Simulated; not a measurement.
# C₃H₆OSi: what the fields show

The calculation's input:

```
crystal:
  periodic: [false, false, false]
  atoms:
    - {symbol: H, position_ang: [0.827121, -1.526995, 1.950174]}
    - {symbol: Si, position_ang: [1.424734, 0.816945, 0.615206]}
    - {symbol: C, position_ang: [0.128068, -0.382015, 0.584362]}
    - {symbol: C, position_ang: [-1.089865, -0.207001, -0.187293]}
    - {symbol: C, position_ang: [-1.151460, 0.277404, -1.428061]}
    - {symbol: O, position_ang: [0.007164, -1.414218, 1.459223]}
    - {symbol: H, position_ang: [1.507249, 1.706402, -0.561713]}
    - {symbol: H, position_ang: [2.708502, 0.308743, 1.162794]}
    - {symbol: H, position_ang: [-2.001574, -0.534886, 0.310149]}
    - {symbol: H, position_ang: [-2.103246, 0.406155, -1.928521]}
    - {symbol: H, position_ang: [-0.256594, 0.549464, -1.976220]}
basis:
  gaussian: {orbitals: def2-TZVPP}
hamiltonian: {xc: pbe0, dispersion: d4}
output: {orbitals: {seedname: orbitals}}
```

Run with:

```sh
dft run in.yaml --threads 4 --pin off --events-out ev --progress --plain --max-ram 9574MiB
```

The product side of a reaction path; geometry: PBE0-D4/def2-TZVP.

Theory: RKS PBE0-D4/def2-TZVPP.

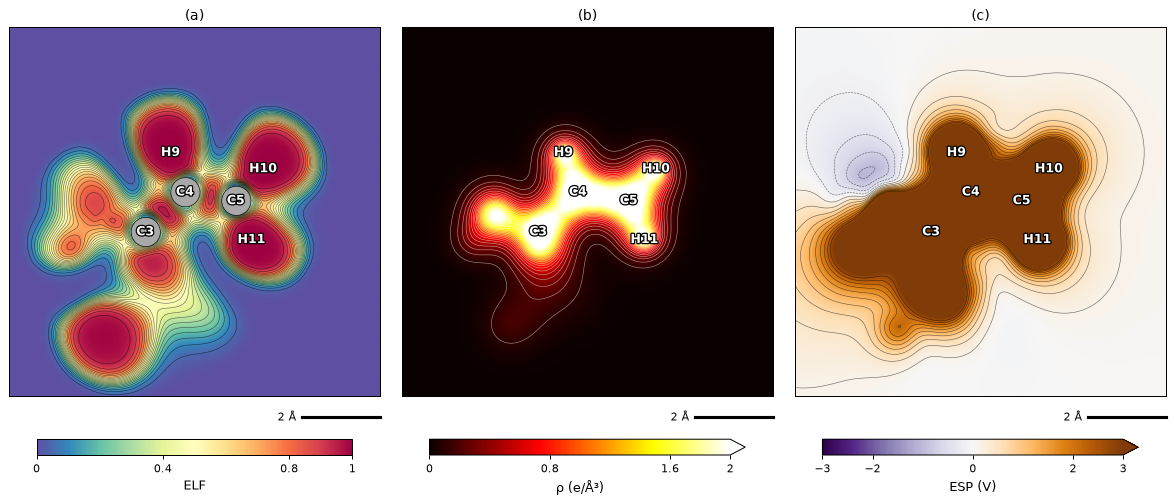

Figure 1. (a) electron localisation function; (b) electron density; (c) electrostatic potential on the plane of atoms C4, C5 and H11. Grey discs cover the atomic cores in the ELF map.

> Read the bonding off the picture.

- The section cuts through C and H sites.
- C–C (1.33 Å): ρ is about 2.4 e/Å³ halfway; the ELF peaks at about 0.95 between the atoms: a multiple bond.
- C–C (1.45 Å): ρ is about 1.9 e/Å³ halfway; the ELF peaks at about 0.95 between the atoms (a covalent bond).
- C–H (1.08 Å): ρ is about 2.1 e/Å³ halfway; the ELF climbs to about 1 towards the hydrogen, as it does in any bond to H: a covalent bond by its length.
- The ELF also peaks beside O6, away from the bonds: lone-pair regions.
- In this plane, outside the dense part of the molecule, the potential is most negative (−1.0 V) near O6, which lies off the plane.

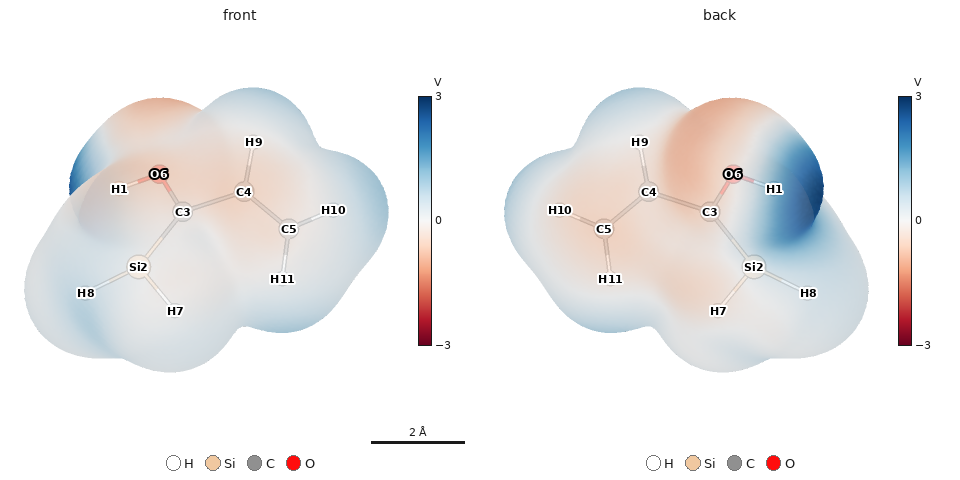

Figure 2. The electrostatic potential painted on the density surface at 0.002 e/bohr³, seen from the front and from behind; red is negative and blue positive.

> Where is the surface potential most negative and most positive?

The most negative region (about −1.0 V, or −23 kcal/mol for a unit charge) lies over O6, the most positive (about +2.8 V, or +65 kcal/mol for a unit charge) over H1. O6 is a likely acceptor of a hydrogen bond.

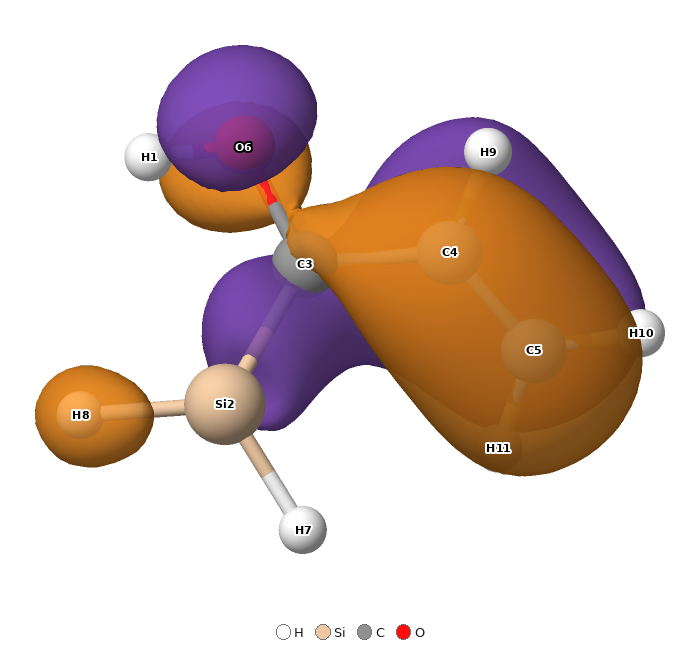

Figure 3. The HOMO−1 at ±0.08 Å⁻³ᐟ² (orange and purple are the two phases), seen at a tilt.

> Where does this orbital lie, and at what energy?

Its weight (Hirshfeld) is mainly on C4 (about 35 %), C5 (about 35 %), O6 (about 10 %) and C3 (about 10 %); π-bonding across C4–C5. Its energy is −8.29 eV.

Cost: the PBE0-D4/def2-TZVPP run behind this (11 atoms in its input) took 3.5 s of wall time on 4 threads of Intel Xeon Platinum 8488C. The host was shared with other jobs. The program was a development build.
